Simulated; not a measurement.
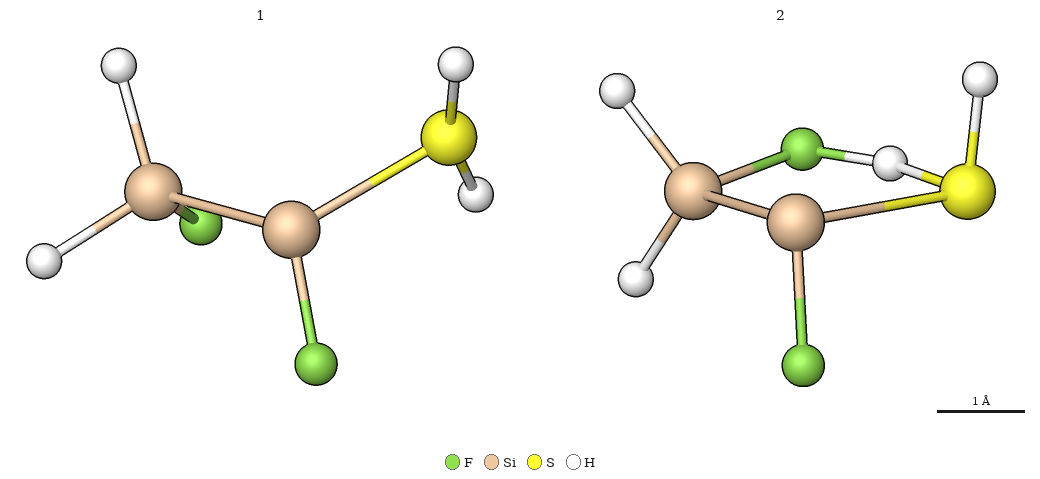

Two geometries of Si2H4SF2, drawn at one scale. One is the start of a relaxation, the other its converged end. A ball-and-stick model, seen from a free direction.

Theory: UKS PBE0-D4/STO-3G. Set-up: collinear spin; force threshold 0.02 eV/Å; at most 50 steps.

> Which one is relaxed?

Structure 2 is the relaxed one. The run was meant to prepare an end point of a later path (hydrogen shift) calculation, from a guessed geometry; whether the relaxed structure still is that end point isn't judged here. The largest move after the best rigid fit is that of an F atom, 1.42 Å. Largest moves by element: F 1.42 Å, H 1.31 Å, Si 0.77 Å, S 0.68 Å. Among the contacts that change: F–H 3.577 → 1.241 Å, S–Si 2.128 → 2.408 Å, F–Si 1.566 → 1.741 Å, H–S 1.354 → 1.501 Å. Bond angles that change, for instance: H–S–H 161.7° → 94.0°, Si–Si–S 113.1° → 84.8°, F–Si–S 110.3° → 93.6°. The energy falls by 5.195 eV in 25 geometry steps. The largest force component goes from 4 to 0.017 eV/Å. The forces were under the threshold at step 23 (counted from 0), but the run went on from there.

Limits of the set-up: STO-3G is a minimal basis, so the numbers are rough.

The PBE0-D4/STO-3G relaxation behind this (9 atoms in its input) took 84 s of wall time on one thread of Intel Xeon at 2.6 GHz (Ice Lake), with a peak memory of 0.19 GiB. The command was `dft run input.yaml --threads 1 --pin off --max-ram 2048MiB --backend cpu --events-out ev --progress --plain --runs-dir out`. The host was shared, so the time is rough. The program was a development build.
